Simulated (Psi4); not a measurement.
Single-point calculation, with input and output: C₂H₆FGa

- system: C₂H₆FGa, SMILES [CH3][Ga]([CH3])[F]
- method: r2SCAN/def2-TZVP, RKS (Psi4 1.11)

The geometry comes from this level: PBE0-D4/def2-TZVP.

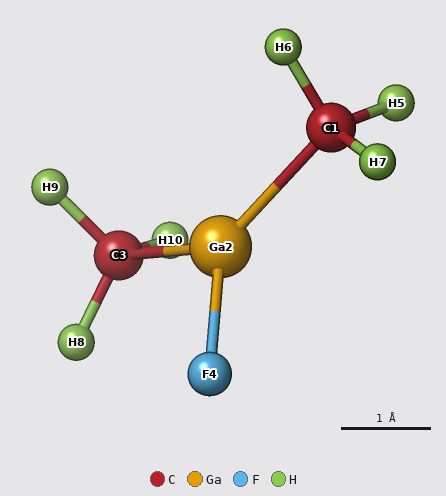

Figure 1. The structure (ball-and-stick view, seen at a tilt; atoms are numbered from 1 in the order of the input). Sticks mark near contacts. Bond lengths as drawn: C–Ga 1.95 Å, C–H 1.09 Å and F–Ga 1.77 Å.

### The input (c2h6fga.inp)
```
memory 1600 mb

molecule geom {
  0 1
  C     -0.833500     1.374900    -0.821900
  Ga    -0.050600    -0.361600    -0.384900
  C      0.893900    -1.067200     1.173700
  F     -0.228500    -1.551800    -1.688000
  H     -1.525900     1.697800    -0.041300
  H     -0.051800     2.134600    -0.900700
  H     -1.365500     1.320000    -1.771700
  H      1.089000    -2.131900     1.045900
  H      1.846600    -0.548700     1.307700
  H      0.309200    -0.917000     2.084000
  symmetry c1
}

set {
  basis    def2-TZVP
  scf_type df
}

e, wfn = energy("r2scan", return_wfn=True)
```

Launch command:
```bash
psi4 -i c2h6fga.inp -o c2h6fga.out -n 1
```

### Log
```
Psi4 1.11 release

   => Loading Basis Set <=

    Name: DEF2-TZVP
    Role: ORBITAL
    Keyword: BASIS

         ---------------------------------------------------------
                                   SCF
                              RKS Reference
                        1 Threads,   1525 MiB Core
         ---------------------------------------------------------

  ==> Geometry <==

    Molecular point group: c1
    Full point group: C1

    Geometry (in Angstrom), charge = 0, multiplicity = 1:

       Center              X                  Y                   Z               Mass
    ------------   -----------------  -----------------  -----------------  -----------------
         C           -0.775858602299     1.791492836516    -0.375690331155    12.000000000000
         GA           0.007041397701     0.054992836516     0.061309668845    68.925573500000
         C            0.951541397701    -0.650607163484     1.619909668845    12.000000000000
         F           -0.170858602299    -1.135207163484    -1.241790331155    18.998403162730
         H           -1.468258602299     2.114392836516     0.404909668845     1.007825032230
         H            0.005841397701     2.551192836516    -0.454490331155     1.007825032230
         H           -1.307858602299     1.736592836516    -1.325490331155     1.007825032230
         H            1.146641397701    -1.715307163484     1.492109668845     1.007825032230
         H            1.904241397701    -0.132107163484     1.753909668845     1.007825032230
         H            0.366841397701    -0.500407163484     2.530209668845     1.007825032230

  Running in c1 symmetry.

  Rotational constants: A =      0.20064  B =      0.15456  C =      0.09023 [cm^-1]
  Rotational constants: A =   6015.02999  B =   4633.61856  C =   2704.94242 [MHz]
  Nuclear repulsion =  279.293818326602661

  Charge       = 0
  Multiplicity = 1
  Electrons    = 58
  Nalpha       = 29
  Nbeta        = 29

  ==> Algorithm <==

  SCF Algorithm Type is DF.
  DIIS enabled.
  MOM disabled.
  Fractional occupation disabled.
  Guess Type is SAD.
  Energy threshold   = 1.00e-06
  Density threshold  = 1.00e-06
  Integral threshold = 1.00e-12

  ==> Primary Basis <==

  Basis Set: DEF2-TZVP
    Blend: DEF2-TZVP
    Number of shells: 73
    Number of basis functions: 177
    Number of Cartesian functions: 199
    Spherical Harmonics?: true
    Max angular momentum: 3

  ==> DFT Potential <==

   => LibXC <=

    Version 7.1.2

   => Composite Functional: R2SCAN <=

    r2SCAN Meta-GGA XC Functional  (0.1021/acs.jpclett.0c02405)

    Deriv               =              1
    GGA                 =           TRUE
    Meta                =           TRUE

    Exchange Hybrid     =          FALSE
    MP2 Hybrid          =          FALSE

   => Exchange Functionals <=

    1.0000   XC_MGGA_X_R2SCAN

   => Correlation Functionals <=

    1.0000   XC_MGGA_C_R2SCAN

   => LibXC Density Thresholds  <==

    XC_MGGA_C_R2SCAN:  1.00E-15
    XC_MGGA_X_R2SCAN:  1.00E-11

   => Molecular Quadrature <=

    Radial Scheme          =       TREUTLER
    Pruning Scheme         =           NONE
    Nuclear Scheme         =       TREUTLER

    Blocking Scheme        =         OCTREE
    BS radius alpha        =              1
    Pruning alpha          =              1
    Radial Points          =             75
    Spherical Points       =            302
    Total Points           =         216462
    Total Blocks           =           1682
    Max Points             =            256
    Max Functions          =            171
    Weights Tolerance      =       1.00E-15

   => Loading Basis Set <=

    Name: (DEF2-TZVP AUX)
    Role: JKFIT
    Keyword: DF_BASIS_SCF

  ==> Integral Setup <==

  DFHelper Memory: AOs need 0.146 GiB; user supplied 0.146 GiB.
  SCF_SUBTYPE=INCORE selected. In-core MEM_DF algorithm will be used.
  Using in-core AOs.

  ==> MemDFJK: Density-Fitted J/K Matrices <==

    J tasked:                   Yes
    K tasked:                    No
    wK tasked:                   No
    Memory [MiB]:               149
    Algorithm:                 Core
    Schwarz Cutoff:           1E-12
    Mask sparsity (%):       3.2175
    Fitting Condition:        1E-10

   => Auxiliary Basis Set <=

  Basis Set: (DEF2-TZVP AUX)
    Blend: DEF2-UNIVERSAL-JKFIT
    Number of shells: 171
    Number of basis functions: 601
    Number of Cartesian functions: 762
    Spherical Harmonics?: true
    Max angular momentum: 5

  Cached 50.0% of DFT collocation blocks in 0.941 [GiB].

  Minimum eigenvalue in the overlap matrix is 9.6645310729E-04.
  Reciprocal condition number of the overlap matrix is 1.3798220665E-04.
    Using symmetric orthogonalization.

  ==> Pre-Iterations <==

  SCF Guess: Superposition of Atomic Densities via on-the-fly atomic UHF (no occupation information).

   -------------------------
    Irrep   Nso     Nmo
   -------------------------
     A        177     177
   -------------------------
    Total     177     177
   -------------------------

  ==> Iterations <==

                           Total Energy        Delta E     RMS |[F,P]|

   @DF-RKS iter SAD: -2100.90028057813606   -2.10090e+03   0.00000e+00
   @DF-RKS iter   1: -2102.34159033516471   -1.44131e+00   1.90530e-02 ADIIS/DIIS
   @DF-RKS iter   2: -2048.94680817045355    5.33948e+01   5.75296e-02 ADIIS/DIIS
   @DF-RKS iter   3: -2104.18636135271845   -5.52396e+01   5.70204e-03 ADIIS/DIIS
   @DF-RKS iter   4: -2104.36546293454285   -1.79102e-01   3.41781e-03 ADIIS/DIIS
   @DF-RKS iter   5: -2104.54030852485539   -1.74846e-01   8.93630e-04 ADIIS/DIIS
   @DF-RKS iter   6: -2104.54836491143760   -8.05639e-03   4.66204e-04 ADIIS/DIIS
   @DF-RKS iter   7: -2104.55026045576869   -1.89554e-03   1.09985e-04 ADIIS/DIIS
   @DF-RKS iter   8: -2104.55042849454367   -1.68039e-04   2.38573e-05 DIIS
   @DF-RKS iter   9: -2104.55043276015067   -4.26561e-06   1.36216e-06 DIIS
   @DF-RKS iter  10: -2104.55043278069206   -2.05414e-08   3.31491e-07 DIIS
  Energy and wave function converged.

  ==> Post-Iterations <==

   Electrons on quadrature grid:
      Ntotal   =   57.9999692035 ; deviation = -3.080e-05

    Orbital Energies [Eh]
    ---------------------

    Doubly Occupied:

       1A   -371.972657     2A    -45.722176     3A    -40.447983
       4A    -40.442950     5A    -40.442165     6A    -24.411554
       7A    -10.026574     8A    -10.026566     9A     -5.434524
      10A     -3.707653    11A     -3.695747    12A     -3.692301
      13A     -1.060269    14A     -0.755104    15A     -0.748487
      16A     -0.746214    17A     -0.744898    18A     -0.741282
      19A     -0.657233    20A     -0.650985    21A     -0.404394
      22A     -0.381003    23A     -0.379817    24A     -0.374799
      25A     -0.372430    26A     -0.320918    27A     -0.320268
      28A     -0.310207    29A     -0.256556

    Virtual:

      30A     -0.040475    31A     -0.005216    32A      0.045944
      33A      0.068633    34A      0.100797    35A      0.104208
      36A      0.118192    37A      0.124276    38A      0.131790
      39A      0.189013    40A      0.194488    41A      0.205205
      42A      0.213696    43A      0.218636    44A      0.235498
      45A      0.257214    46A      0.276116    47A      0.285852
      48A      0.301587    49A      0.321164    50A      0.322637
      51A      0.336067    52A      0.399054    53A      0.433371
      54A      0.439212    55A      0.474720    56A      0.483451
      57A      0.485762    58A      0.489657    59A      0.508076
      60A      0.513668    61A      0.633953    62A      0.651569
      63A      0.653049    64A      0.688514    65A      0.696435
      66A      0.729437    67A      0.768674    68A      0.815882
      69A      0.836248    70A      0.858455    71A      0.878770
      72A      0.909041    73A      0.931748    74A      0.938392
      75A      0.945092    76A      0.954406    77A      1.022166
      78A      1.053410    79A      1.070962    80A      1.075815
      81A      1.095337    82A      1.107342    83A      1.195583
      84A      1.196060    85A      1.235881    86A      1.287418
      87A      1.335301    88A      1.348166    89A      1.527257
      90A      1.529174    91A      1.533702    92A      1.534070
      93A      1.594374    94A      1.596419    95A      1.609146
      96A      1.648579    97A      1.765673    98A      1.896802
      99A      1.955919   100A      1.960144   101A      2.013137
     102A      2.023622   103A      2.054027   104A      2.079496
     105A      2.111479   106A      2.114853   107A      2.125795
     108A      2.180723   109A      2.256142   110A      2.273976
     111A      2.290650   112A      2.322449   113A      2.390467
     114A      2.410839   115A      2.418406   116A      2.439749
     117A      2.454160   118A      2.481984   119A      2.489482
     120A      2.533345   121A      2.557141   122A      2.599955
     123A      2.624240   124A      2.647760   125A      2.663935
     126A      2.681067   127A      2.711490   128A      2.711822
     129A      2.934101   130A      2.936051   131A      3.123386
     132A      3.143385   133A      3.206945   134A      3.243563
     135A      3.296687   136A      3.308202   137A      3.323093
     138A      3.350166   139A      3.369412   140A      3.382884
     141A      3.385485   142A      3.411593   143A      3.424176
     144A      3.445808   145A      3.477400   146A      3.590398
     147A      3.662778   148A      3.673037   149A      3.673506
     150A      3.690396   151A      3.693772   152A      3.717849
     153A      4.034740   154A      4.331365   155A      4.333896
     156A      4.348698   157A      4.349535   158A      4.387655
     159A      4.459549   160A      4.498109   161A      4.674726
     162A      5.813272   163A      7.034634   164A      7.035334
     165A      7.042140   166A      7.051731   167A      7.054396
     168A      7.096446   169A      7.113474   170A      8.424334
     171A      8.447099   172A      8.637370   173A      8.719588
     174A      8.951360   175A     22.175111   176A     22.265742
     177A     56.974303

    Final Occupation by Irrep:
              A
    DOCC [    29 ]
    NA   [    29 ]
    NB   [    29 ]

  @DF-RKS Final Energy: -2104.55043278069206

   => Energetics <=

    Nuclear Repulsion Energy =            279.2938183266026613
    One-Electron Energy =               -3487.4678202510526717
    Two-Electron Energy =                1202.2308298481714246
    DFT Exchange-Correlation Energy =     -98.6072607044137186
    Empirical Dispersion Energy =           0.0000000000000000
    VV10 Nonlocal Energy =                  0.0000000000000000
    Total Energy =                      -2104.5504327806920628

Computation Completed

Properties will be evaluated at   0.000000,   0.000000,   0.000000 [a0]

Properties computed using the SCF density matrix

 Multipole Moments:

 ------------------------------------------------------------------------------------
     Multipole            Electronic (a.u.)      Nuclear  (a.u.)        Total (a.u.)
 ------------------------------------------------------------------------------------

 L = 1.  Multiply by 2.5417464519 to convert [e a0] to [Debye]
 Dipole X            :         -0.6083035            0.7220664            0.1137628
 Dipole Y            :         -3.7785918            4.5118808            0.7332891
 Dipole Z            :         -4.0966713            4.8962063            0.7995350
 Magnitude           :                                                    1.0908305

 ------------------------------------------------------------------------------------

	total time  =         19 seconds =       0.32 minutes

    Psi4 run time: 0:00:19.58
```

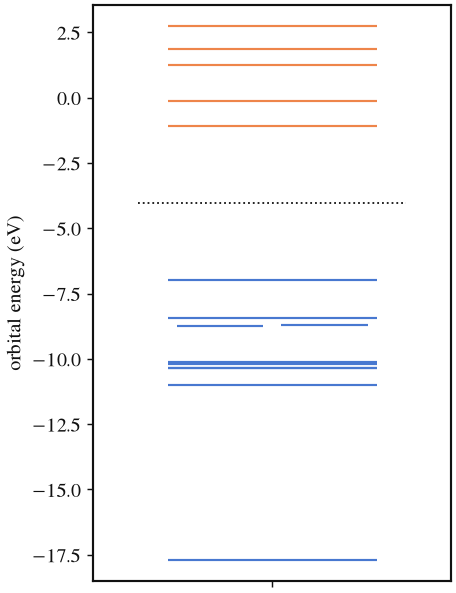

Figure 2. Orbital energies near the frontier; the dotted line parts filled from empty levels, and levels within 0.02 eV of each other stand side by side. Highest filled −6.98 eV, lowest empty −1.10 eV, 5.88 eV apart.

### Key numbers

- outcome: converged
- total energy: −2104.550433 hartree
- basis functions: 177
- HOMO: −6.98 eV
- LUMO: −1.10 eV
- dipole moment: 2.77 D
- hardware: 1 thread of Intel Xeon (Granite Rapids), 64 GiB of memory available, shared host
- wall time: 21 s
- peak memory: 1.3 GiB
